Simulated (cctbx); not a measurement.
# What bonding does to the structure factors of MnF₂

MnF₂, tetragonal, space group P4₂/mnm (No. 136); a = 4.929 Å and c = 3.345 Å. Static structure factors of the conventional cell, from a density by PBE in GPAW (a 550 eV cutoff and 4 × 4 × 6 k-points), are set against those of free spherical atoms at the same places. The geometry is the one relaxed with PBE. The run is spin-polarised and started ferromagnetic.

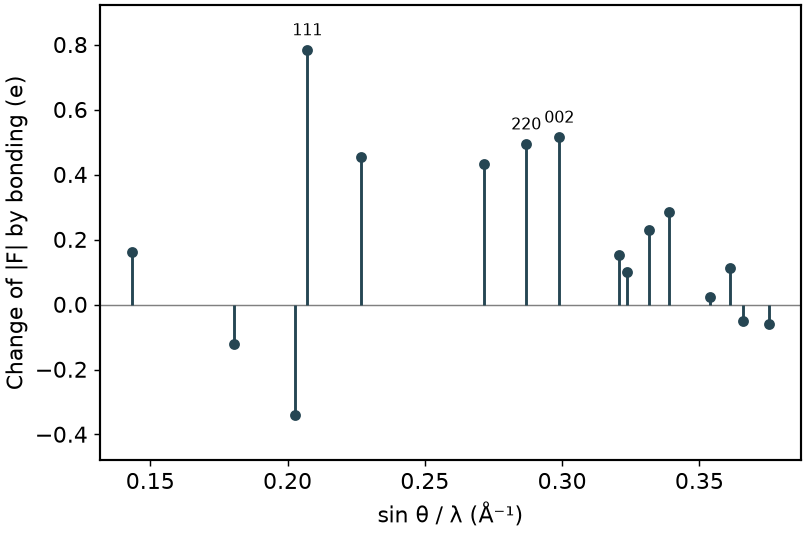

Among the reflections shown the largest change is on 111: |F| goes from 23.15 to 23.93 e, a change of +3.4 %.

| reflection | d (Å) | free atoms (e) | crystal (e) | change (e) |
| --- | --- | --- | --- | --- |
| 110 | 3.485 | 45.48 | 45.64 | 0.161 |
| 101 | 2.768 | 29.74 | 29.62 | −0.122 |
| 200 | 2.465 | 17.30 | 16.95 | −0.341 |
| 111 | 2.413 | 23.15 | 23.93 | 0.784 |
| 210 | 2.204 | 14.88 | 15.34 | 0.455 |
| 211 | 1.841 | 38.89 | 39.32 | 0.433 |
| 220 | 1.743 | 44.65 | 45.15 | 0.494 |
| 002 | 1.673 | 51.71 | 52.22 | 0.515 |

Unless a measurement is named, the values are calculated.

Measured cost of this study's runs, whether or not they are used above (MnF2), on shared hosts:

| program | run | level | atoms | k-mesh | cutoff | hardware | wall time |
| --- | --- | --- | --- | --- | --- | --- | --- |
| GPAW | SCF and density | PBE, spin-polarised | 6 | 6×4×4 | 550 eV | 4 MPI ranks of Intel Xeon Platinum 8488C (Sapphire Rapids) | 23 s |
| cctbx | structure factors | – | – | – | – | 1 thread of Intel Xeon Platinum 8488C (Sapphire Rapids) | 0.22 s |

Each time is that of one step. Some steps read the files of earlier runs, which need not all be listed here.
